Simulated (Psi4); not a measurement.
**Field calculation of BCl**

The run: field calculation of BCl. Method and program: CCSD/pcseg-1, RHF, sfX2C, in an applied electric field (Psi4 1.11).

The geometry comes from this level: GFN2-xTB.

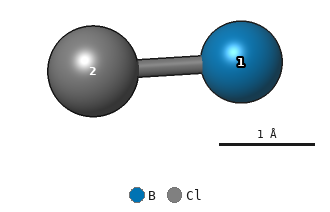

*The structure (ball-and-stick view, seen at a tilt; atoms are numbered from 1 in the order of the input).*

### The input (bcl.dat)
```
memory 1600 MB

molecule {
  B      0.000000     0.000000     0.000000
  Cl     0.000000     0.000000     1.578530
  symmetry c1
  no_reorient
  no_com
}

set basis pcseg-1
set reference rhf
set freeze_core true
set scf_type pk
set perturb_h true
set perturb_with dipole
set perturb_dipole [0.0, 0.0, 0.002]
set relativistic x2c

energy("ccsd")
```

Machine: 1 thread of AMD EPYC (Zen 5), 16 GiB of memory available, shared host.

Run as:
```bash
psi4 -n 1 bcl.dat bcl.out
```

### Log
```
Psi4 1.11 release

Relativistic analytic gradients are not implemented yet, re-routing to finite differences.

   => Loading Basis Set <=

    Name: PCSEG-1
    Role: ORBITAL
    Keyword: BASIS

         ---------------------------------------------------------
                                   SCF
                              RHF Reference
                        1 Threads,   1525 MiB Core
         ---------------------------------------------------------

  ==> Geometry <==

    Molecular point group: c1
    Full point group: C_inf_v

    Geometry (in Angstrom), charge = 0, multiplicity = 1:

       Center              X                  Y                   Z               Mass
    ------------   -----------------  -----------------  -----------------  -----------------
         B            0.000000000000     0.000000000000     0.000000000000    11.009305360000
         CL           0.000000000000     0.000000000000     1.578530000000    34.968852682000

  Running in c1 symmetry.

  Rotational constants: A = ************  B =      0.19347  C =      0.19347 [cm^-1]
  Rotational constants: A = ************  B =   5800.02861  C =   5800.02861 [MHz]
  Nuclear repulsion =   28.596326966657802

  Charge       = 0
  Multiplicity = 1
  Electrons    = 22
  Nalpha       = 11
  Nbeta        = 11

  ==> Algorithm <==

  SCF Algorithm Type is PK.
  DIIS enabled.
  MOM disabled.
  Fractional occupation disabled.
  Guess Type is SAD.
  Energy threshold   = 1.00e-08
  Density threshold  = 1.00e-08
  Integral threshold = 1.00e-12

  ==> Primary Basis <==

  Basis Set: PCSEG-1
    Blend: PCSEG-1
    Number of shells: 14
    Number of basis functions: 32
    Number of Cartesian functions: 34
    Spherical Harmonics?: true
    Max angular momentum: 2

   => Loading Basis Set <=

    Name: (PCSEG-1 AUX)
    Role: DECON
    Keyword: BASIS_RELATIVISTIC

  ==> Integral Setup <==

  Using in-core PK algorithm.
   Calculation information:
      Number of atoms:                   2
      Number of AO shells:              14
      Number of primitives:             35
      Number of atomic orbitals:        34
      Number of basis functions:        32

      Integral cutoff                 1.00e-12
      Number of threads:                 1

  Performing in-core PK
  Using 279312 doubles for integral storage.
  We computed 5561 shell quartets total.
  Whereas there are 5565 unique shell quartets.

  ==> DiskJK: Disk-Based J/K Matrices <==

    J tasked:                  Yes
    K tasked:                  Yes
    wK tasked:                  No
    Memory [MiB]:             1144
    Schwarz Cutoff:          1E-12

 OEINTS: Using relativistic (X2C) overlap, kinetic, and potential integrals.
  Perturbing V by 0.002000 mu(z).

  perturb_with = DIPOLE         ------------------------------------------------------------
         Spin-Free X2C Integrals at the One-Electron Level (SFX2C-1e)
         ------------------------------------------------------------

  ==> X2C Options <==

    Computational Basis: PCSEG-1
    X2C Basis: (PCSEG-1 AUX)
    The X2C Hamiltonian will be computed in the X2C Basis

    Perturbing V by 0.002000 mu(z).

    Comparing only 32 out of 69 elements of H_Dirac

    The 1-norm of |H_X2C - H_Dirac| is: 52.805637728524

    WARNING: The X2C and Dirac Hamiltonians have substatially different eigenvalues!
             This is probably caused by the recontraction of the basis set.

  Minimum eigenvalue in the overlap matrix is 1.9636505252E-02.
  Reciprocal condition number of the overlap matrix is 5.9781342993E-03.
    Using symmetric orthogonalization.

  ==> Pre-Iterations <==

  SCF Guess: Superposition of Atomic Densities via on-the-fly atomic UHF (no occupation information).

   -------------------------
    Irrep   Nso     Nmo
   -------------------------
     A         32      32
   -------------------------
    Total      32      32
   -------------------------

  ==> Iterations <==

                        Total Energy        Delta E     RMS |[F,P]|

   @RHF iter SAD:  -485.03268458279786   -4.85033e+02   0.00000e+00
   @RHF iter   1:  -485.33189304847082   -2.99208e-01   2.58159e-03 DIIS/ADIIS
   @RHF iter   2:  -485.33889287702982   -6.99983e-03   7.43144e-04 DIIS/ADIIS
   @RHF iter   3:  -485.33967353012702   -7.80653e-04   2.32509e-04 DIIS/ADIIS
   @RHF iter   4:  -485.33975396622310   -8.04361e-05   1.04995e-04 DIIS/ADIIS
   @RHF iter   5:  -485.33976802246860   -1.40562e-05   1.61074e-05 DIIS
   @RHF iter   6:  -485.33976847570796   -4.53239e-07   2.69224e-06 DIIS
   @RHF iter   7:  -485.33976848773574   -1.20278e-08   6.74372e-07 DIIS
   @RHF iter   8:  -485.33976848832145   -5.85715e-10   9.96693e-08 DIIS
   @RHF iter   9:  -485.33976848833419   -1.27329e-11   9.05145e-09 DIIS
  Energy and wave function converged.

  ==> Post-Iterations <==

    Orbital Energies [Eh]
    ---------------------

    Doubly Occupied:

       1A   -105.258130     2A    -10.686721     3A     -8.105451
       4A     -8.102106     5A     -8.102106     6A     -7.694172
       7A     -1.209178     8A     -0.701897     9A     -0.555583
      10A     -0.555583    11A     -0.365267

    Virtual:

      12A      0.080688    13A      0.080688    14A      0.208850
      15A      0.353953    16A      0.415362    17A      0.415362
      18A      0.466316    19A      0.552581    20A      0.552581
      21A      0.603673    22A      0.899618    23A      0.899618
      24A      0.902864    25A      0.924267    26A      0.924267
      27A      1.414341    28A      1.746572    29A      1.746572
      30A      1.979472    31A      1.979472    32A      2.336574

    Final Occupation by Irrep:
              A
    DOCC [    11 ]
    NA   [    11 ]
    NB   [    11 ]

  @RHF Final Energy:  -485.33976848833419

   => Energetics <=

    Nuclear Repulsion Energy =             28.5963269666578022
    One-Electron Energy =                -725.1998003981935881
    Two-Electron Energy =                 211.2637049432015885
    Total Energy =                       -485.3397684883342436

Computation Completed

Properties will be evaluated at   0.000000,   0.000000,   0.000000 [a0]

Properties computed using the SCF density matrix

 Multipole Moments:

 ------------------------------------------------------------------------------------
     Multipole            Electronic (a.u.)      Nuclear  (a.u.)        Total (a.u.)
 ------------------------------------------------------------------------------------

 L = 1.  Multiply by 2.5417464519 to convert [e a0] to [Debye]
 Dipole X            :          0.0000000            0.0000000            0.0000000
 Dipole Y            :         -0.0000000            0.0000000           -0.0000000
 Dipole Z            :        -49.9502053           50.7108195            0.7606141
 Magnitude           :                                                    0.7606141

 ------------------------------------------------------------------------------------

	total time  =          0 seconds =       0.00 minutes
   => Loading Basis Set <=

    Name: (PCSEG-1 AUX)
    Role: DECON
    Keyword: BASIS_RELATIVISTIC

 MINTS: Wrapper to libmints.

   Calculation information:
      Number of threads:                 1
      Number of atoms:                   2
      Number of AO shells:              14
      Number of SO shells:              14
      Number of primitives:             35
      Number of atomic orbitals:        34
      Number of basis functions:        32

      Number of irreps:                  1
      Integral cutoff                 1.00e-12
      Number of functions per irrep: [  32 ]

 OEINTS: Overlap, kinetic, potential, dipole, and quadrupole integrals
         stored in file 35.

      Computing two-electron integrals...done
      Computed 32536 non-zero two-electron integrals.
        Stored in file 33.

	Wfn Parameters:
	--------------------
	Wavefunction         = CCSD
	Number of irreps     = 1
	Number of MOs        = 32
	Number of active MOs = 26
	AO-Basis             = NONE
	Semicanonical        = false
	Reference            = RHF
	Print Level          = 1

	IRREP	# MOs	# FZDC	# DOCC	# SOCC	# VIRT	# FZVR
	-----	-----	------	------	------	------	------
	 A	   32	    6	    5	    0	    21	    0
	Transforming integrals...
	IWL integrals will be deleted.
	(OO|OO)...
	Presorting SO-basis two-electron integrals.
	Sorting File: SO Ints (nn|nn) nbuckets = 1
	Constructing frozen core operators
	Starting first half-transformation.
	Sorting half-transformed integrals.
	First half integral transformation complete.
	Starting second half-transformation.
	Two-electron integral transformation complete.
	(OO|OV)...
	Starting second half-transformation.
	Two-electron integral transformation complete.
	(OO|VV)...
	Starting second half-transformation.
	Two-electron integral transformation complete.
	(OV|OO)...
	Starting first half-transformation.
	Sorting half-transformed integrals.
	First half integral transformation complete.
	Starting second half-transformation.
	Two-electron integral transformation complete.
	(OV|OV)...
	Starting second half-transformation.
	Two-electron integral transformation complete.
	(OV|VV)...
	Starting second half-transformation.
	Two-electron integral transformation complete.
	(VV|OO)...
	Starting first half-transformation.
	Sorting half-transformed integrals.
	First half integral transformation complete.
	Starting second half-transformation.
	Two-electron integral transformation complete.
	(VV|OV)...
	Starting second half-transformation.
	Two-electron integral transformation complete.
	(VV|VV)...
	Starting second half-transformation.
	Two-electron integral transformation complete.
	Frozen core energy     =   -489.43776352915501

	Size of irrep 0 of <ab|cd> integrals:      0.194 (MW) /      1.556 (MB)
	Total:                                     0.194 (MW) /      1.556 (MB)

	Size of irrep 0 of <ia|bc> integrals:      0.046 (MW) /      0.370 (MB)
	Total:                                     0.046 (MW) /      0.370 (MB)

	Size of irrep 0 of tijab amplitudes:       0.011 (MW) /      0.088 (MB)
	Total:                                     0.011 (MW) /      0.088 (MB)

	Nuclear Rep. energy          =     28.59632696665780
	SCF energy                   =   -485.33976848833419
	One-electron energy          =    -42.22164473413213
	Two-electron energy          =     17.72331280829485
	Reference energy             =   -485.33976848833447

	total time  =          0 seconds =       0.00 minutes
            **************************
            *                        *
            *        CCENERGY        *
            *                        *
            **************************

    Nuclear Rep. energy (wfn)     =   28.596326966657802
    SCF energy          (wfn)     = -485.339768488334187
    Reference energy    (file100) = -485.339768488334471

    Input parameters:
    -----------------
    Wave function   =     CCSD
    Reference wfn   =     RHF
    Brueckner       =     No
    Memory (Mbytes) =     1600.0
    Maxiter         =     50
    R_Convergence   =     1.0e-07
    E_Convergence   =     1.0e-06
    Restart         =     Yes
    DIIS            =     Yes
    AO Basis        =     NONE
    ABCD            =     NEW
    Cache Level     =     2
    Cache Type      =     LOW
    Print Level     =     1
    Num. of threads =     1
    # Amps to Print =     10
    Print MP2 Amps? =     No
    Analyze T2 Amps =     No
    Print Pair Ener =     No
    Local CC        =     No
    SCS-MP2         =     False
    SCSN-MP2        =     False
    SCS-CCSD        =     False

MP2 correlation energy -0.1903630226434390
                Solving CC Amplitude Equations
                ------------------------------
  Iter             Energy              RMS        T1Diag      D1Diag    New D1Diag    D2Diag
  ----     ---------------------    ---------   ----------  ----------  ----------   --------
     0        -0.190363022643439    0.000e+00    0.000000    0.000000    0.000000    0.134976
     1        -0.205905610905861    6.382e-02    0.010075    0.019562    0.019562    0.178706
     2        -0.213956507987617    2.859e-02    0.012360    0.022959    0.022959    0.208772
     3        -0.215652039079671    1.203e-02    0.014929    0.027989    0.027989    0.223615
     4        -0.215594194163642    3.331e-03    0.015195    0.029751    0.029751    0.227454
     5        -0.215601240255073    6.820e-04    0.015183    0.029979    0.029979    0.227957
     6        -0.215600947856910    1.879e-04    0.015161    0.030016    0.030016    0.228007
     7        -0.215602568882244    4.821e-05    0.015151    0.030004    0.030004    0.228019
     8        -0.215602900595276    1.162e-05    0.015148    0.030000    0.030000    0.228025
     9        -0.215602719919046    3.790e-06    0.015147    0.029997    0.029997    0.228026
    10        -0.215602724627003    1.129e-06    0.015147    0.029996    0.029996    0.228026
    11        -0.215602718918465    3.330e-07    0.015147    0.029996    0.029996    0.228026
    12        -0.215602731430369    1.020e-07    0.015147    0.029996    0.029996    0.228026
    13        -0.215602730871055    2.741e-08    0.015147    0.029996    0.029996    0.228026

    Iterations converged.

    Largest TIA Amplitudes:
              4   2         0.0232850088
              2   1        -0.0181861279
              3   0         0.0181861279
              2   0         0.0123810255
              3   1         0.0123810255
              4   6         0.0117548584
              2   5        -0.0106327013
              3   4         0.0106327013
              4   3         0.0082720020
              4   9         0.0082108522

    Largest TIjAb Amplitudes:
      4   4   0   0        -0.1156684245
      4   4   1   1        -0.1156684245
      4   4   6   6        -0.0429869422
      4   4   9   9        -0.0323518514
      2   2  10  10        -0.0313080077
      2   2  11  11        -0.0313080077
      3   3  10  10        -0.0313080077
      3   3  11  11        -0.0313080077
      1   1   3   3        -0.0293415594
      4   4   0   4        -0.0293153374

    SCF energy       (wfn)                    = -485.339768488334187
    Reference energy (file100)                = -485.339768488334471

    Opposite-spin MP2 correlation energy      =   -0.142561441468047
    Same-spin MP2 correlation energy          =   -0.047801581175392
    Singles MP2 correlation energy            =   -0.000000000000000
    MP2 correlation energy                    =   -0.190363022643439
      * MP2 total energy                      = -485.530131510977924

    Opposite-spin CCSD correlation energy     =   -0.169716793792477
    Same-spin CCSD correlation energy         =   -0.045885937078578
    Singles CCSD correlation energy           =    0.000000000000000
    CCSD correlation energy                   =   -0.215602730871055
      * CCSD total energy                     = -485.555371219205540

    Psi4 run time: 0:00:02.60
```

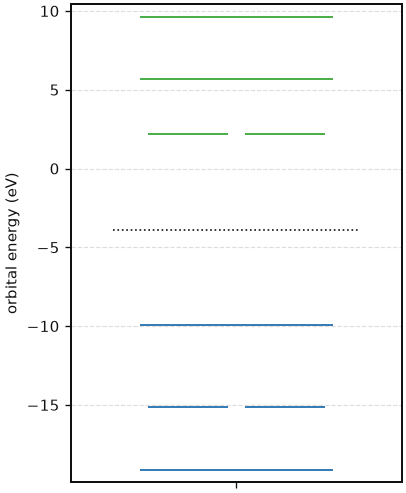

*Orbital energies near the frontier (SCF reference); the dotted line parts filled from empty levels, and levels within 0.02 eV of each other stand side by side.*

Highest filled −9.94 eV, lowest empty 2.20 eV, 12.14 eV apart.

### Results in brief

| quantity | value |
| --- | --- |
| outcome | converged |
| total energy | −485.555371 hartree |
| SCF energy | −485.339768 hartree |
| MP2 energy | −485.530132 hartree |
| CCSD energy | −485.555371 hartree |
| correlation energy | −0.215603 hartree |
| basis functions | 32 |
| T1 diagnostic | 0.015 |
| HOMO of the SCF reference | −9.94 eV |
| LUMO of the SCF reference | 2.20 eV |
| wall time | 3.6 s |
| peak memory | 0.2 GiB |
